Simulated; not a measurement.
**Single-point calculation of ZrRh**

ZrRh (Pm-3m, 2 atoms in the cell), computed with DFT PBE, scalar-relativistic, plane waves, PAW, no spin polarisation.

Figures and captions count atoms from 1; the log counts them from 0 in places.

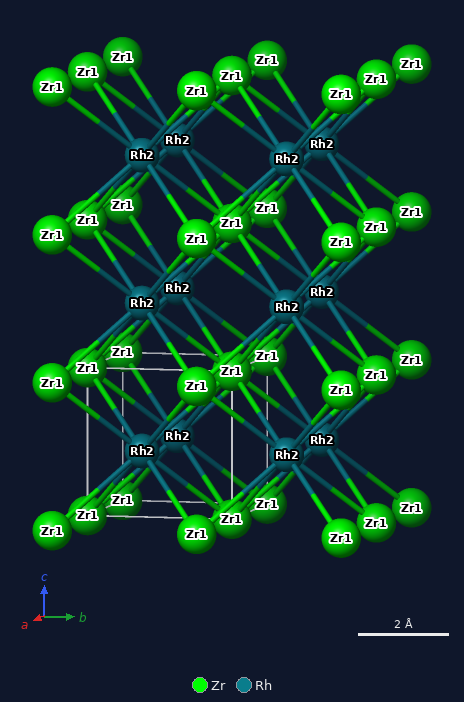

Fig. 1: The structure as given in the input (ball-and-stick view of the cell of the calculation, repeated 2 × 2 × 3, seen slightly off an axis; atoms are numbered from 1 in the order of the input). Near neighbours in the crystal (not all of them lie inside the picture): Zr has 8 Rh at 2.86 Å; Rh has 8 Zr at 2.86 Å.

### Input
```yaml
crystal:
  lattice:
    - [3.3059439247, 0.0, 0.0]
    - [0.0, 3.3059439247, 0.0]
    - [0.0, 0.0, 3.3059439247]
  atoms:
    - { symbol: Zr, position: [0.0, 0.0, 0.0] }
    - { symbol: Rh, position: [0.5, 0.5, 0.5] }
basis:
  ecutwfc: 420
  ecutrho_ratio: 4
kpoints:
  mp_grid: { grid: [10, 10, 10] }
hamiltonian:
  xc: pbe
scf:
  occupations: { method: gaussian, width: 0.05 }
output:
  forces: true
  stress: true
  eigenvalues: true
```

Hardware: 8 threads of Intel Xeon @ 2.50GHz (Skylake/Cascade Lake), 189 GiB of memory available, shared host.

Launched with:
```bash
dft run input.yaml --threads 8 --pin off --max-ram 15360MiB --backend cpu --events-out ev --progress --plain --runs-dir out
```

### Log
```
Engine: dft, x86_64-unknown-linux-gnu
Pseudopotentials: kind: paw
Pseudopotential: Zr, paw, valence charge 12, recommended cutoff 420 eV (normal), Zr.paw
Pseudopotential: Rh, paw, valence charge 17, recommended cutoff 420 eV (normal), Rh.paw
Functional definition: PBE
  parameter kappa = 0.804
  parameter beta = 0.06672455060314922
  exchange = pbe_x(kappa = kappa, mu = beta*pi^2/3)
  correlation = pbe_c(beta = beta)
Crystal: 2 atoms, lattice volume = 36.132 Å³
Basis set: ecut = 420 eV, 739 PW (Γ), exchange–correlation on 48×48×48 points (8 copies of the dense FFT grid, shifted against one another)
Bands: 19, of which v1, the nominal top of the filled ones, is band 15 counted from 1 (14 counted from 0)
Symmetry: 48 space group operations
Space group: Pm-3m (ITA 221), of the structure as read, at distance tolerance 3.3e-5 Å
k-points: 56 of 1000
Non-local potential: Zr, projectors of the file, l = 0: 3, l = 1: 2, l = 2: 2, l = 3: 2
Non-local potential: Rh, projectors of the file, l = 0: 3, l = 1: 2, l = 2: 2, l = 3: 1
PAW form: soft (Blöchl's): semilocal exchange-correlation on the pseudo side does not see the compensation charge
PAW one-centre angular grid: Zr, 590 points (default); XC on 64 Gauss nodes
PAW one-centre angular grid: Rh, 590 points (default); XC on 64 Gauss nodes
Initial density: superposition of atomic densities (neutral atoms: chi_scale 0, normalization atom), corrected by the library's trained network
Initial wavefunctions: pseudopotential atomic-orbital guess
Functional: x = pbe(κ = 0.804, μ = 0.2195149727645171), c = pbe(β = 0.06672455060314922)
SCF iter   1: F=—  HF=-10588.247140 eV  |F-HF|=—  |Δ(HF+E_count)|=         —  Δρ=2.80e-3  dr2=2.04e-3  ethr=1.77e-3  ⟨swp⟩=4.4  Hψ=4263  notcnv=0
preconditioner: auto → none  [insulator: Δε(μ)=0.116 eV  Ē_g=5.013 eV  σ=0.050 eV  W_gap=0.75  n_scr=6 (ndim 8)  ℏωp=22.3 eV  f_vac=0.000  D(μ)=1.04/eV (n_scr^D=6)  ε∞_Penn≈20.7]
SCF iter   2: F=—  HF=-10588.247911 eV  |F-HF|=—  |Δ(HF+E_count)|=   7.71e-4  Δρ=1.12e-3  dr2=2.40e-4  ethr=7.05e-6  ⟨swp⟩=2.1  Hψ=1901  notcnv=0
SCF iter   3: F=—  HF=-10588.247924 eV  |F-HF|=—  |Δ(HF+E_count)|=   1.27e-5  Δρ=2.81e-4  dr2=2.48e-5  ethr=8.26e-7  ⟨swp⟩=1.2  Hψ=1073  notcnv=0
SCF iter   4: F=—  HF=-10588.247928 eV  |F-HF|=—  |Δ(HF+E_count)|=   4.46e-6  Δρ=3.38e-5  dr2=1.82e-7  ethr=8.56e-8  ⟨swp⟩=1.9  Hψ=1277  notcnv=0
iter 5 did not close the SCF: its close was put off for the readings that it lacked (scf_convergence_deferred on its scf_iter line)
SCF iter   5: F=-10588.247928 eV  HF=-10588.247928 eV  |F-HF|=3.04e-9  |Δ(HF+E_count)|=   4.92e-8  Δρ=5.20e-6  dr2=5.19e-9  ethr=6.28e-10  ⟨swp⟩=2.4  Hψ=1727  notcnv=0
SCF iter   6: F=-10588.247928 eV  HF=-10588.247928 eV  |F-HF|=8.37e-11  |Δ(HF+E_count)|=  1.29e-10  Δρ=8.44e-7  dr2=1.53e-10  ethr=1.79e-11  ⟨swp⟩=2.9  Hψ=3379  notcnv=0
SCF 1 converged in 6 iterations: F = -10588.247928 eV  dr2 = 1.53e-10
  greatest PAW one-centre occupation: 1.000 electrons in one spin orbital (limit 2), on the Rh atom at site 1 (counted from 0), in its partial waves of l = 0
```

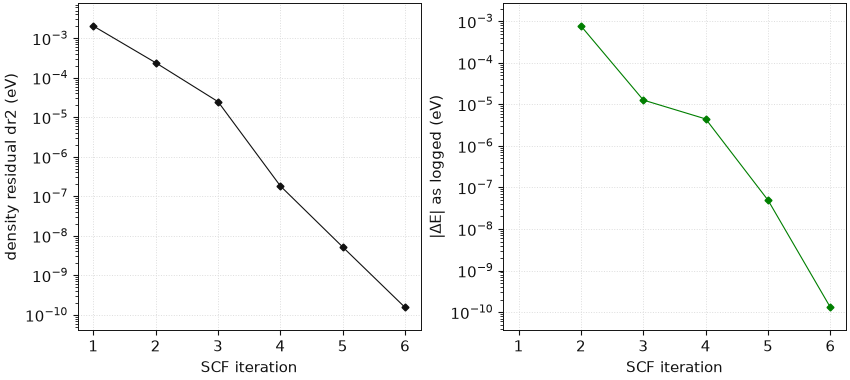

Fig. 2: Convergence of the self-consistent field: density residual dr2 and size of the energy change against the SCF iteration. The residual falls at every step.

```
SCF converged after 6 iterations
Free energy (F): -10588.247928 eV
Harris-Foulkes:  -10588.247928 eV  (|F-HF|=8.37e-11)
Internal energy: -10588.246605 eV  (E = F + TS)
E sigma→0 (E₀):  -10588.247267 eV
Entropy (-TS):   -0.001323 eV (-0.662 meV/atom)
Fermi energy:    17.950398 eV
--- Per-component energies (eV) ---
  E_band       = -218.842981
  E_kinetic    = 906.720031
  E_local      = -2494.821447  (includes V_loc(G=0)·N_el)
  E_nonlocal   = 435.011666
  E_hartree    = 878.335813
  E_xc         = -384.032647
  E_vxc        = -470.056981  (∫ρ·V_xc dr)
  E_paw        = -6541.306050  (= ΣΔE_a)
  E_vpaw       = -352.369237  (= ΣTr[D̂ρ^β])
  E_aug_tail   = 0.000883  (compensation charges beyond the density's cutoff)
  E_ewald      = -3388.154854
  E_smearing   = -0.001323  (= −TS)
  E_closure    = 0.000000  (closes the sum)
  Σ components = -10588.247928   (vs F -10588.247928, Δ=0.00e0)
--- Forces (eV/Å), atoms counted from 1 ---
  atom   1  Zr     0.00000000     0.00000000    -0.00000000
  atom   2  Rh    -0.00000000    -0.00000000     0.00000000
  max |Σ_I F_I| component: 1.22e-29 eV/Å
--- Stress (GPa, compression-positive) ---
       -1.921916       0.000000       0.000000
        0.000000      -1.921916       0.000000
        0.000000       0.000000      -1.921916
  P = ⅓ Tr σ = -1.9219 GPa (-19.219 kbar)
--- Band table (eV; the first three rows and the last of 56) ---
  k-point 0: bands = ["-60.7119", "-31.4737", "-28.6041", "-28.6041", "-28.6041", "-9.3107", "-9.3107", "-9.3107", "10.9878", "13.0326", "13.0326", "15.5786", "15.5786", "15.5786", "18.9062", "18.9062", "21.9043", "21.9043", "21.9043"]
  k-point 1: bands = ["-60.7117", "-31.4719", "-28.6065", "-28.6037", "-28.6037", "-9.3523", "-9.3088", "-9.3088", "11.1821", "13.1188", "13.1699", "15.5613", "15.5613", "15.6213", "18.7308", "18.9722", "21.3524", "21.3524", "21.8097"]
  k-point 2: bands = ["-60.7111", "-31.4671", "-28.6125", "-28.6026", "-28.6026", "-9.4597", "-9.3036", "-9.3036", "11.7351", "13.3686", "13.5353", "15.5230", "15.5230", "15.7381", "18.2541", "19.0939", "20.3558", "20.3558", "21.5597"]
  k-point 55: bands = ["-60.7054", "-31.3770", "-28.6383", "-28.6383", "-28.6383", "-9.6355", "-9.6355", "-9.6355", "14.6549", "14.6549", "14.6549", "15.7404", "15.7404", "15.7404", "16.9184", "16.9184", "22.4757", "22.4757", "23.2978"]
```

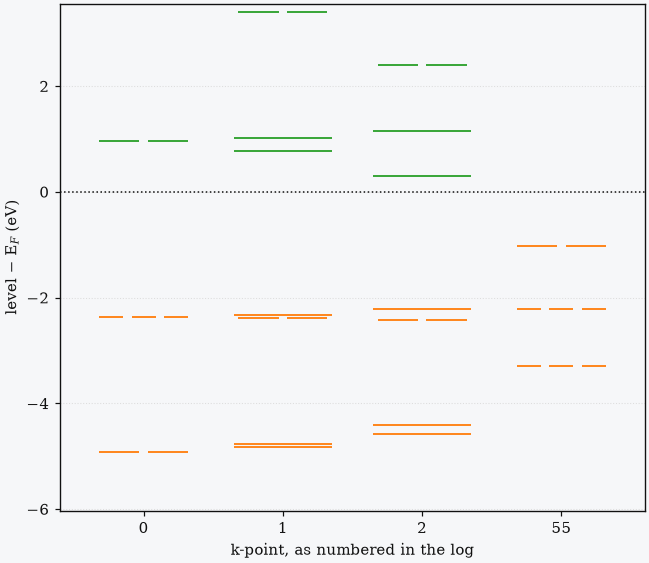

Fig. 3: Kohn–Sham levels near the Fermi level (dotted) at the few k-points that the log prints; levels within 0.02 eV of each other stand side by side. The system is metallic on the full mesh.

### Key numbers

- outcome: converged
- space group (tolerance 0.01 Å): Pm-3m (221)
- electrons treated: 29
- free energy: −10588.2479 eV
- Fermi energy: 17.950 eV
- gap on the k-point mesh: none (metallic)
- pressure: −1.92 GPa
- largest force (length of the vector): under 0.001 eV/Å
- wall time: 1.3 s (CPU time 5.2 s)
- peak memory: 0.4 GiB
